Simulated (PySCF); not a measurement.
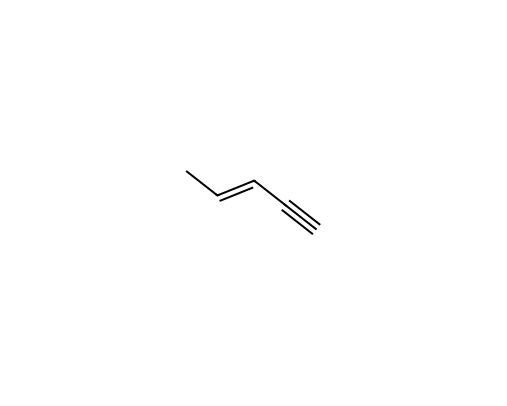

(Drawn from a calculation with PySCF.)

2D structure.

Q: Transcribe the drawing into SMILES.

A: C#C/C=C/C

Q: What is the molecular formula?

A: C5H6.

Q: An optimisation with PBE0-D3(BJ)/def2-SVP gave a structure of which point group?

A: Cs.

Timing: the PBE0-D3(BJ)/def2-SVP geometry optimisation behind this (11 atoms in its input) took 12 s (wall time) on one thread of Arm Neoverse V2, with a peak memory of 0.41 GiB. The host was shared with other jobs, which can slow a run.
